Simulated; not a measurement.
# Zn30Sc2S32: geometry relaxation (part 1 of 3)

System: Zn30Sc2S32 (defect cell, 64 atoms in the cell).
Method: DFT, PBEsol, PAW, plane waves.

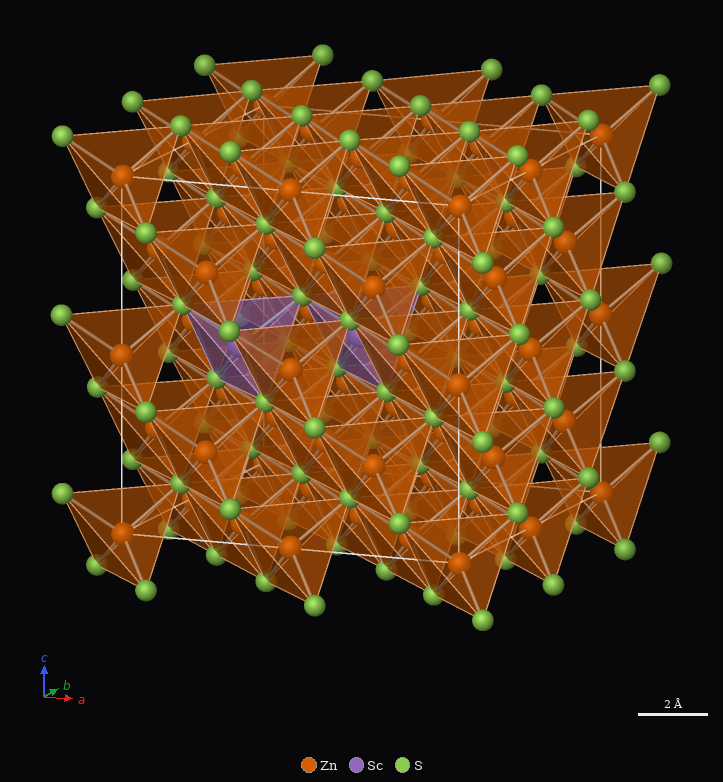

*The input geometry (polyhedral view of the cell of the calculation, seen slightly off an axis; polyhedra are completed across the faces of the cell). An atom can appear more than once, as a periodic image.*

### Input
```yaml
crystal:
  lattice:
    - [10.712536, 0.000000, 0.000000]
    - [0.000000, 10.712536, 0.000000]
    - [0.000000, 0.000000, 10.712536]
  atoms:
    - { symbol: Zn, position: [0.002013, 0.002916, 0.998381] }
    - { symbol: Zn, position: [0.000065, 0.998696, 0.498650] }
    - { symbol: Zn, position: [0.002739, 0.500217, 0.999527] }
    - { symbol: Zn, position: [0.001674, 0.500934, 0.499444] }
    - { symbol: Zn, position: [0.500258, 0.001920, 0.002347] }
    - { symbol: Zn, position: [0.502209, 0.000840, 0.500490] }
    - { symbol: Zn, position: [0.499600, 0.499389, 0.996888] }
    - { symbol: Zn, position: [0.251888, 0.250354, 0.000703] }
    - { symbol: Zn, position: [0.247815, 0.748487, 0.002055] }
    - { symbol: Zn, position: [0.247390, 0.748412, 0.499539] }
    - { symbol: Zn, position: [0.750878, 0.252905, 0.002138] }
    - { symbol: Zn, position: [0.748614, 0.251616, 0.496813] }
    - { symbol: Zn, position: [0.750437, 0.749606, 0.001241] }
    - { symbol: Zn, position: [0.747161, 0.749312, 0.500510] }
    - { symbol: Zn, position: [0.248603, 0.001124, 0.247869] }
    - { symbol: Zn, position: [0.250496, 0.003045, 0.750684] }
    - { symbol: Zn, position: [0.250475, 0.501225, 0.251146] }
    - { symbol: Zn, position: [0.246263, 0.499252, 0.749033] }
    - { symbol: Zn, position: [0.749120, 0.998017, 0.252501] }
    - { symbol: Zn, position: [0.748999, 0.998648, 0.752132] }
    - { symbol: Zn, position: [0.749922, 0.500347, 0.251824] }
    - { symbol: Zn, position: [0.749735, 0.500003, 0.751098] }
    - { symbol: Zn, position: [0.999048, 0.247947, 0.247586] }
    - { symbol: Zn, position: [0.003190, 0.250541, 0.749205] }
    - { symbol: Zn, position: [0.997770, 0.750017, 0.249100] }
    - { symbol: Zn, position: [0.002109, 0.748469, 0.749664] }
    - { symbol: Zn, position: [0.501612, 0.250085, 0.251119] }
    - { symbol: Zn, position: [0.501061, 0.250620, 0.751825] }
    - { symbol: Zn, position: [0.499987, 0.750910, 0.251871] }
    - { symbol: Zn, position: [0.499968, 0.753251, 0.750064] }
    - { symbol: Sc, position: [0.500746, 0.500773, 0.502391] }
    - { symbol: Sc, position: [0.248929, 0.250985, 0.502581] }
    - { symbol: S, position: [0.123568, 0.121786, 0.126152] }
    - { symbol: S, position: [0.128189, 0.123768, 0.627153] }
    - { symbol: S, position: [0.123229, 0.621997, 0.125979] }
    - { symbol: S, position: [0.127828, 0.624283, 0.623911] }
    - { symbol: S, position: [0.623803, 0.124462, 0.127276] }
    - { symbol: S, position: [0.625387, 0.126811, 0.625115] }
    - { symbol: S, position: [0.621980, 0.627035, 0.124074] }
    - { symbol: S, position: [0.626230, 0.623720, 0.623109] }
    - { symbol: S, position: [0.373842, 0.380533, 0.124451] }
    - { symbol: S, position: [0.377700, 0.376731, 0.622438] }
    - { symbol: S, position: [0.373731, 0.877458, 0.123370] }
    - { symbol: S, position: [0.372878, 0.873602, 0.622078] }
    - { symbol: S, position: [0.875567, 0.370610, 0.123793] }
    - { symbol: S, position: [0.874655, 0.376966, 0.624095] }
    - { symbol: S, position: [0.877443, 0.873918, 0.126296] }
    - { symbol: S, position: [0.873664, 0.875156, 0.625130] }
    - { symbol: S, position: [0.375275, 0.122701, 0.375854] }
    - { symbol: S, position: [0.375394, 0.126265, 0.872425] }
    - { symbol: S, position: [0.375364, 0.626325, 0.373822] }
    - { symbol: S, position: [0.372813, 0.628799, 0.875260] }
    - { symbol: S, position: [0.876464, 0.123828, 0.375035] }
    - { symbol: S, position: [0.872678, 0.126959, 0.876194] }
    - { symbol: S, position: [0.876700, 0.622948, 0.373562] }
    - { symbol: S, position: [0.875593, 0.625661, 0.877520] }
    - { symbol: S, position: [0.125628, 0.372058, 0.371411] }
    - { symbol: S, position: [0.123308, 0.374889, 0.875918] }
    - { symbol: S, position: [0.124051, 0.875946, 0.374936] }
    - { symbol: S, position: [0.125616, 0.872943, 0.876328] }
    - { symbol: S, position: [0.627204, 0.376820, 0.374631] }
    - { symbol: S, position: [0.627609, 0.374941, 0.876756] }
    - { symbol: S, position: [0.625724, 0.875204, 0.372919] }
    - { symbol: S, position: [0.625213, 0.875662, 0.875276] }
  symmetry: { detect: false }
kpoints:
  mp_grid: { grid: [1, 1, 1], shift: [0.25, 0.25, 0.25] }
hamiltonian:
  xc: pbesol
scf:
  occupations: { method: fermi_dirac, width: 0.01 }
relax:
  f_tol: 0.03
  max_steps: 80
  escape_saddle: false
  adjacent_minimum: "off"
output:
  forces: true
  eigenvalues: true
  populations: true
```

Launch command:
```bash
dft run in.yaml --threads 4 --pin off --max-ram 61750MiB --runs-dir r --events-out ev --progress --plain --backend cuda --devices 0, --max-vram 37GiB
```

### The program's output
```
Pseudopotentials: kind: paw
Functional definition: PBEsol
  exchange = pbesol_x
  correlation = pbesol_c
Crystal: 64 atoms, lattice volume = 1229.354 Å³
Basis set: ecut = 420 eV, 23871 PW (Γ), exchange–correlation on 144×144×144 points (8 copies of the dense FFT grid, shifted against one another)
Bands: 351, of which v1, the nominal top of the filled ones, is band 287 counted from 1 (286 counted from 0)
Symmetry: 1 space group operations
k-points: 1
Non-local potential: Zn, projectors of the file, l = 0: 2, l = 1: 2, l = 2: 3, l = 3: 1
Non-local potential: Sc, projectors of the file, l = 0: 3, l = 1: 2, l = 2: 3, l = 3: 1
Non-local potential: S, projectors of the file, l = 0: 2, l = 1: 2, l = 2: 2
PAW form: soft (Blöchl's): semilocal exchange-correlation on the pseudo side does not see the compensation charge
PAW frozen core: Zn, regenerated for the run's functional, and the local potential with it (the file was generated under x = pbe(κ = 0.804, μ = 0.2195149727645171), c = pbe(β = 0.06672455060314922))
PAW frozen core: Sc, regenerated for the run's functional, and the local potential with it (the file was generated under x = pbe(κ = 0.804, μ = 0.2195149727645171), c = pbe(β = 0.06672455060314922))
PAW frozen core: S, regenerated for the run's functional, and the local potential with it (the file was generated under x = pbe(κ = 0.804, μ = 0.2195149727645171), c = pbe(β = 0.06672455060314922))
PAW one-centre angular grid: Zn, 590 points (default); XC on 64 Gauss nodes
PAW one-centre angular grid: Sc, 590 points (default); XC on 64 Gauss nodes
PAW one-centre angular grid: S, 110 points (default); XC on 64 Gauss nodes
Initial density: superposition of atomic densities (neutral atoms: chi_scale 0, normalization atom), corrected by the library's trained network
Initial wavefunctions: pseudopotential atomic-orbital guess
Functional: x = pbesol(κ = 0.804, μ = 0.12345679012345678), c = pbesol(β = 0.046)
SCF iter   1: F=—  HF=-131019.198017 eV  |F-HF|=—  |Δ(HF+E_count)|=         —  Δρ=1.07e-2  dr2=3.33e0  ethr=1.77e-3  ⟨swp⟩=6.0  Hψ=1495  notcnv=0  defer=21
preconditioner: auto → Resta (q_TF=auto, 2.403 Å⁻¹)  ε∞=6.9  [insulator: Δε(μ)=0.154 eV  Ē_g=10.286 eV  σ=0.010 eV  W_gap=1.00  n_scr=256 (ndim 8)  ℏωp=25.0 eV  f_vac=0.018  D(μ)=0.18/eV (n_scr^D=0)  ε∞_Penn≈6.9]
SCF iter   2: F=—  HF=-131018.650639 eV  |F-HF|=—  |Δ(HF+E_count)|=   5.47e-1  Δρ=3.85e-3  dr2=3.33e-1  ethr=5.80e-4  ⟨swp⟩=3.0  Hψ=703  notcnv=0  defer=56
preconditioner: auto → LDOS  [insulator: Δε(μ)=0.057 eV  Ē_g=10.406 eV  σ=0.010 eV  W_gap=0.89  n_scr=256 (ndim 8)  ℏωp=25.0 eV  f_vac=0.017  D(μ)=20.29/eV (n_scr^D=92)  ε∞_Penn≈6.8  β→1.0]
SCF iter   3: F=—  HF=-131018.596855 eV  |F-HF|=—  |Δ(HF+E_count)|=   5.38e-2  Δρ=2.86e-3  dr2=9.28e-2  ethr=5.80e-5  ⟨swp⟩=3.0  Hψ=705  notcnv=0  defer=56
SCF iter   4: F=—  HF=-131018.588453 eV  |F-HF|=—  |Δ(HF+E_count)|=   8.40e-3  Δρ=2.01e-3  dr2=6.70e-2  ethr=1.62e-5  ⟨swp⟩=3.0  Hψ=591  notcnv=0  defer=56
SCF iter   5: F=—  HF=-131018.578446 eV  |F-HF|=—  |Δ(HF+E_count)|=   1.00e-2  Δρ=1.03e-3  dr2=3.02e-2  ethr=1.17e-5  ⟨swp⟩=3.0  Hψ=539  notcnv=0  defer=56
SCF iter   6: F=—  HF=-131018.575908 eV  |F-HF|=—  |Δ(HF+E_count)|=   2.54e-3  Δρ=7.43e-4  dr2=1.25e-2  ethr=5.26e-6  ⟨swp⟩=2.0  Hψ=304  notcnv=0  defer=56
SCF iter   7: F=—  HF=-131018.576903 eV  |F-HF|=—  |Δ(HF+E_count)|=   9.95e-4  Δρ=4.72e-4  dr2=7.44e-3  ethr=2.18e-6  ⟨swp⟩=2.0  Hψ=643  notcnv=0  defer=56
SCF iter   8: F=—  HF=-131018.576152 eV  |F-HF|=—  |Δ(HF+E_count)|=   7.50e-4  Δρ=2.59e-4  dr2=1.96e-3  ethr=1.30e-6  ⟨swp⟩=2.0  Hψ=355  notcnv=0  defer=56
SCF iter   9: F=—  HF=-131018.576106 eV  |F-HF|=—  |Δ(HF+E_count)|=   4.68e-5  Δρ=2.09e-4  dr2=9.77e-4  ethr=3.41e-7  ⟨swp⟩=2.0  Hψ=583  notcnv=0  defer=56
SCF iter  10: F=—  HF=-131018.576054 eV  |F-HF|=—  |Δ(HF+E_count)|=   5.16e-5  Δρ=1.32e-4  dr2=5.15e-4  ethr=1.70e-7  ⟨swp⟩=2.0  Hψ=583  notcnv=0  defer=56
SCF iter  11: F=—  HF=-131018.576022 eV  |F-HF|=—  |Δ(HF+E_count)|=   3.20e-5  Δρ=7.57e-5  dr2=2.60e-4  ethr=8.98e-8  ⟨swp⟩=2.0  Hψ=297  notcnv=0  defer=56
SCF iter  12: F=—  HF=-131018.575994 eV  |F-HF|=—  |Δ(HF+E_count)|=   2.80e-5  Δρ=4.29e-5  dr2=7.71e-5  ethr=4.52e-8  ⟨swp⟩=2.0  Hψ=352  notcnv=0  defer=56
SCF iter  13: F=—  HF=-131018.575987 eV  |F-HF|=—  |Δ(HF+E_count)|=   6.96e-6  Δρ=2.96e-5  dr2=2.51e-5  ethr=1.34e-8  ⟨swp⟩=3.0  Hψ=545  notcnv=0  defer=56
SCF iter  14: F=-131018.575978 eV  HF=-131018.575985 eV  |F-HF|=6.65e-6  |Δ(HF+E_count)|=   2.30e-6  Δρ=1.89e-5  dr2=9.84e-6  ethr=3.92e-9  ⟨swp⟩=14.0  Hψ=1825  notcnv=0
SCF 1 converged in 14 iterations: F = -131018.575978 eV  dr2 = 9.84e-6
  greatest PAW one-centre occupation: 0.998 electrons in one spin orbital (limit 2), on the Sc atom at site 30 (counted from 0), in its partial waves of l = 0
relax step   1: F+E_penalty+E_count = -131018.57597817 eV  Δ(F+E_penalty+E_count) = +0.000e0 eV  max|allowed force component| = 2.280e0 eV/Å  Δτ_max = 0.0000 Å  (14 SCF iters, dr2 threshold 2.25e-5 eV, accepted)
Initial density: handed on by an earlier stage of this run
Initial wavefunctions: those handed on with the density
iter 1 solved again at ethr=1.22e-4 eV; its pass at ethr=3.10e-3 eV (dr2=7.01e-1 eV) is discarded
SCF iter   1: F=—  HF=-131019.849970 eV  |F-HF|=—  |Δ(HF+E_count)|=         —  Δρ=6.06e-3  dr2=6.99e-1  ethr=1.22e-4  ⟨swp⟩=2.0  Hψ=1208  notcnv=0  defer=54
preconditioner: auto → LDOS  [insulator: Δε(μ)=0.098 eV  Ē_g=10.421 eV  σ=0.010 eV  W_gap=0.99  n_scr=256 (ndim 8)  ℏωp=25.0 eV  f_vac=0.012  D(μ)=3.03/eV (n_scr^D=6)  ε∞_Penn≈6.8  β→1.0]
SCF iter   2: F=—  HF=-131019.816521 eV  |F-HF|=—  |Δ(HF+E_count)|=   3.34e-2  Δρ=4.69e-3  dr2=4.61e-1  ethr=1.22e-4  ⟨swp⟩=4.0  Hψ=607  notcnv=0  defer=54
SCF iter   3: F=—  HF=-131019.735363 eV  |F-HF|=—  |Δ(HF+E_count)|=   8.12e-2  Δρ=1.86e-3  dr2=4.71e-2  ethr=8.03e-5  ⟨swp⟩=3.0  Hψ=603  notcnv=0  defer=54
relax step   2: F+E_penalty+E_count = -131019.72854460 eV  Δ(F+E_penalty+E_count) = -1.153e0 eV  max|allowed force component| = 7.494e-1 eV/Å  Δτ_max = 0.1913 Å  (9 SCF iters, dr2 threshold 1.00e-4 eV, accepted)
preconditioner: auto → Resta (q_TF=auto, 2.403 Å⁻¹)  ε∞=6.8  [insulator: Δε(μ)=0.261 eV  Ē_g=10.391 eV  σ=0.010 eV  W_gap=1.00  n_scr=256 (ndim 8)  ℏωp=25.0 eV  f_vac=0.014  D(μ)=0.00/eV (n_scr^D=0)  ε∞_Penn≈6.8]
relax step   3: F+E_penalty+E_count = -131020.06597002 eV  Δ(F+E_penalty+E_count) = -3.374e-1 eV  max|allowed force component| = 5.562e-1 eV/Å  Δτ_max = 0.1951 Å  (7 SCF iters, dr2 threshold 3.51e-5 eV, accepted)
preconditioner: auto → Resta (q_TF=auto, 2.403 Å⁻¹)  ε∞=6.8  [insulator: Δε(μ)=0.422 eV  Ē_g=10.375 eV  σ=0.010 eV  W_gap=1.00  n_scr=256 (ndim 8)  ℏωp=25.0 eV  f_vac=0.015  D(μ)=0.00/eV (n_scr^D=0)  ε∞_Penn≈6.8]
relax step   4: F+E_penalty+E_count = -131020.25335468 eV  Δ(F+E_penalty+E_count) = -1.874e-1 eV  max|allowed force component| = 2.785e-1 eV/Å  Δτ_max = 0.1968 Å  (7 SCF iters, dr2 threshold 3.34e-5 eV, accepted)
preconditioner: auto → Resta (q_TF=auto, 2.403 Å⁻¹)  ε∞=6.8  [insulator: Δε(μ)=0.451 eV  Ē_g=10.370 eV  σ=0.010 eV  W_gap=1.00  n_scr=256 (ndim 8)  ℏωp=25.0 eV  f_vac=0.014  D(μ)=0.00/eV (n_scr^D=0)  ε∞_Penn≈6.8]
relax step   5: F+E_penalty+E_count = -131020.31983334 eV  Δ(F+E_penalty+E_count) = -6.648e-2 eV  max|allowed force component| = 1.154e-1 eV/Å  Δτ_max = 0.1453 Å  (7 SCF iters, dr2 threshold 1.94e-5 eV, accepted)
preconditioner: auto → Resta (q_TF=auto, 2.403 Å⁻¹)  ε∞=6.8  [insulator: Δε(μ)=0.517 eV  Ē_g=10.367 eV  σ=0.010 eV  W_gap=1.00  n_scr=256 (ndim 8)  ℏωp=25.0 eV  f_vac=0.014  D(μ)=0.00/eV (n_scr^D=0)  ε∞_Penn≈6.8]
relax step   6: F+E_penalty+E_count = -131020.34263811 eV  Δ(F+E_penalty+E_count) = -2.280e-2 eV  max|allowed force component| = 1.387e-1 eV/Å  Δτ_max = 0.0909 Å  (8 SCF iters, dr2 threshold 2.29e-6 eV, accepted)
preconditioner: auto → Resta (q_TF=auto, 2.403 Å⁻¹)  ε∞=6.8  [insulator: Δε(μ)=0.595 eV  Ē_g=10.359 eV  σ=0.010 eV  W_gap=1.00  n_scr=256 (ndim 8)  ℏωp=25.0 eV  f_vac=0.015  D(μ)=0.00/eV (n_scr^D=0)  ε∞_Penn≈6.8]
relax step   7: F+E_penalty+E_count = -131020.35497717 eV  Δ(F+E_penalty+E_count) = -1.234e-2 eV  max|allowed force component| = 7.496e-2 eV/Å  Δτ_max = 0.0551 Å  (7 SCF iters, dr2 threshold 3.30e-6 eV, accepted)
preconditioner: auto → Resta (q_TF=auto, 2.403 Å⁻¹)  ε∞=6.8  [insulator: Δε(μ)=0.628 eV  Ē_g=10.351 eV  σ=0.010 eV  W_gap=1.00  n_scr=256 (ndim 8)  ℏωp=25.0 eV  f_vac=0.014  D(μ)=0.00/eV (n_scr^D=0)  ε∞_Penn≈6.8]
relax step   8: F+E_penalty+E_count = -131020.36521482 eV  Δ(F+E_penalty+E_count) = -1.024e-2 eV  max|allowed force component| = 6.807e-2 eV/Å  Δτ_max = 0.0623 Å  (7 SCF iters, dr2 threshold 1.64e-6 eV, accepted)
preconditioner: auto → Resta (q_TF=auto, 2.403 Å⁻¹)  ε∞=6.9  [insulator: Δε(μ)=0.795 eV  Ē_g=10.335 eV  σ=0.010 eV  W_gap=1.00  n_scr=256 (ndim 8)  ℏωp=25.0 eV  f_vac=0.014  D(μ)=0.00/eV (n_scr^D=0)  ε∞_Penn≈6.9]
relax step   9: F+E_penalty+E_count = -131020.38556878 eV  Δ(F+E_penalty+E_count) = -2.035e-2 eV  max|allowed force component| = 8.860e-2 eV/Å  Δτ_max = 0.1442 Å  (8 SCF iters, dr2 threshold 1.35e-6 eV, accepted)
preconditioner: auto → Resta (q_TF=auto, 2.403 Å⁻¹)  ε∞=6.9  [insulator: Δε(μ)=0.949 eV  Ē_g=10.316 eV  σ=0.010 eV  W_gap=1.00  n_scr=256 (ndim 8)  ℏωp=25.0 eV  f_vac=0.015  D(μ)=0.00/eV (n_scr^D=0)  ε∞_Penn≈6.9]
relax step  10: F+E_penalty+E_count = -131020.42095372 eV  Δ(F+E_penalty+E_count) = -3.538e-2 eV  max|allowed force component| = 1.527e-1 eV/Å  Δτ_max = 0.1605 Å  (7 SCF iters, dr2 threshold 6.47e-6 eV, accepted)
preconditioner: auto → Resta (q_TF=auto, 2.403 Å⁻¹)  ε∞=6.9  [insulator: Δε(μ)=0.983 eV  Ē_g=10.305 eV  σ=0.010 eV  W_gap=1.00  n_scr=256 (ndim 8)  ℏωp=25.0 eV  f_vac=0.015  D(μ)=0.00/eV (n_scr^D=0)  ε∞_Penn≈6.9]
relax step  11: F+E_penalty+E_count = -131020.45409894 eV  Δ(F+E_penalty+E_count) = -3.315e-2 eV  max|allowed force component| = 1.247e-1 eV/Å  Δτ_max = 0.0845 Å  (6 SCF iters, dr2 threshold 2.33e-5 eV, accepted)
preconditioner: auto → Resta (q_TF=auto, 2.403 Å⁻¹)  ε∞=6.9  [insulator: Δε(μ)=1.221 eV  Ē_g=10.297 eV  σ=0.010 eV  W_gap=1.00  n_scr=256 (ndim 8)  ℏωp=25.0 eV  f_vac=0.015  D(μ)=0.00/eV (n_scr^D=0)  ε∞_Penn≈6.9]
relax step  12: F+E_penalty+E_count = -131020.43016153 eV  Δ(F+E_penalty+E_count) = +2.394e-2 eV  max|allowed force component| = 3.329e-1 eV/Å  Δτ_max = 0.1966 Å  (7 SCF iters, dr2 threshold 1.04e-5 eV, rejected (line search))
preconditioner: auto → Resta (q_TF=auto, 2.403 Å⁻¹)  ε∞=6.9  [insulator: Δε(μ)=1.028 eV  Ē_g=10.300 eV  σ=0.010 eV  W_gap=1.00  n_scr=256 (ndim 8)  ℏωp=25.0 eV  f_vac=0.015  D(μ)=0.00/eV (n_scr^D=0)  ε∞_Penn≈6.9]
relax step  13: F+E_penalty+E_count = -131020.47174930 eV  Δ(F+E_penalty+E_count) = -1.765e-2 eV  max|allowed force component| = 8.221e-2 eV/Å  Δτ_max = 0.0956 Å  (9 SCF iters, accepted)
preconditioner: auto → Resta (q_TF=auto, 2.403 Å⁻¹)  ε∞=6.9  [insulator: Δε(μ)=1.051 eV  Ē_g=10.299 eV  σ=0.010 eV  W_gap=1.00  n_scr=256 (ndim 8)  ℏωp=25.0 eV  f_vac=0.015  D(μ)=0.00/eV (n_scr^D=0)  ε∞_Penn≈6.9]
relax step  14: F+E_penalty+E_count = -131020.47402370 eV  Δ(F+E_penalty+E_count) = -2.274e-3 eV  max|allowed force component| = 3.442e-2 eV/Å  Δτ_max = 0.0408 Å  (5 SCF iters, dr2 threshold 2.94e-6 eV, accepted)
preconditioner: auto → Resta (q_TF=auto, 2.403 Å⁻¹)  ε∞=6.9  [insulator: Δε(μ)=1.121 eV  Ē_g=10.298 eV  σ=0.010 eV  W_gap=1.00  n_scr=256 (ndim 8)  ℏωp=25.0 eV  f_vac=0.015  D(μ)=0.00/eV (n_scr^D=0)  ε∞_Penn≈6.9]
relax step  15: F+E_penalty+E_count = -131020.47882984 eV  Δ(F+E_penalty+E_count) = -4.806e-3 eV  max|allowed force component| = 1.854e-1 eV/Å  Δτ_max = 0.1472 Å  (10 SCF iters, accepted)
preconditioner: auto → Resta (q_TF=auto, 2.403 Å⁻¹)  ε∞=6.9  [insulator: Δε(μ)=1.097 eV  Ē_g=10.304 eV  σ=0.010 eV  W_gap=1.00  n_scr=256 (ndim 8)  ℏωp=25.0 eV  f_vac=0.015  D(μ)=0.00/eV (n_scr^D=0)  ε∞_Penn≈6.9]
relax step  16: F+E_penalty+E_count = -131020.48651492 eV  Δ(F+E_penalty+E_count) = -7.685e-3 eV  max|allowed force component| = 2.135e-1 eV/Å  Δτ_max = 0.0832 Å  (6 SCF iters, dr2 threshold 6.03e-6 eV, accepted)
preconditioner: auto → Resta (q_TF=auto, 2.403 Å⁻¹)  ε∞=6.9  [insulator: Δε(μ)=1.068 eV  Ē_g=10.307 eV  σ=0.010 eV  W_gap=1.00  n_scr=256 (ndim 8)  ℏωp=25.0 eV  f_vac=0.015  D(μ)=0.00/eV (n_scr^D=0)  ε∞_Penn≈6.9]
relax step  17: F+E_penalty+E_count = -131020.50607133 eV  Δ(F+E_penalty+E_count) = -1.956e-2 eV  max|allowed force component| = 1.643e-1 eV/Å  Δτ_max = 0.1964 Å  (6 SCF iters, dr2 threshold 4.56e-5 eV, accepted)
preconditioner: auto → Resta (q_TF=auto, 2.403 Å⁻¹)  ε∞=6.9  [insulator: Δε(μ)=1.024 eV  Ē_g=10.313 eV  σ=0.010 eV  W_gap=1.00  n_scr=256 (ndim 8)  ℏωp=25.0 eV  f_vac=0.015  D(μ)=0.00/eV (n_scr^D=0)  ε∞_Penn≈6.9]
relax step  18: F+E_penalty+E_count = -131020.52683098 eV  Δ(F+E_penalty+E_count) = -2.076e-2 eV  max|allowed force component| = 1.695e-1 eV/Å  Δτ_max = 0.1247 Å  (6 SCF iters, dr2 threshold 1.60e-5 eV, accepted)
preconditioner: auto → Resta (q_TF=auto, 2.403 Å⁻¹)  ε∞=6.9  [insulator: Δε(μ)=1.018 eV  Ē_g=10.320 eV  σ=0.010 eV  W_gap=1.00  n_scr=256 (ndim 8)  ℏωp=25.0 eV  f_vac=0.015  D(μ)=0.00/eV (n_scr^D=0)  ε∞_Penn≈6.9]
relax step  19: F+E_penalty+E_count = -131020.54531732 eV  Δ(F+E_penalty+E_count) = -1.849e-2 eV  max|allowed force component| = 8.976e-2 eV/Å  Δτ_max = 0.1990 Å  (6 SCF iters, dr2 threshold 1.70e-5 eV, accepted)
preconditioner: auto → Resta (q_TF=auto, 2.403 Å⁻¹)  ε∞=6.9  [insulator: Δε(μ)=0.982 eV  Ē_g=10.325 eV  σ=0.010 eV  W_gap=1.00  n_scr=256 (ndim 8)  ℏωp=25.0 eV  f_vac=0.015  D(μ)=0.00/eV (n_scr^D=0)  ε∞_Penn≈6.9]
```

The PBEsol relaxation behind this (64 atoms in its input) took 37 s (wall time) on one NVIDIA H100 GPU, with 4 threads of AMD EPYC 7R13. The host was shared with other jobs. The program was a development build.
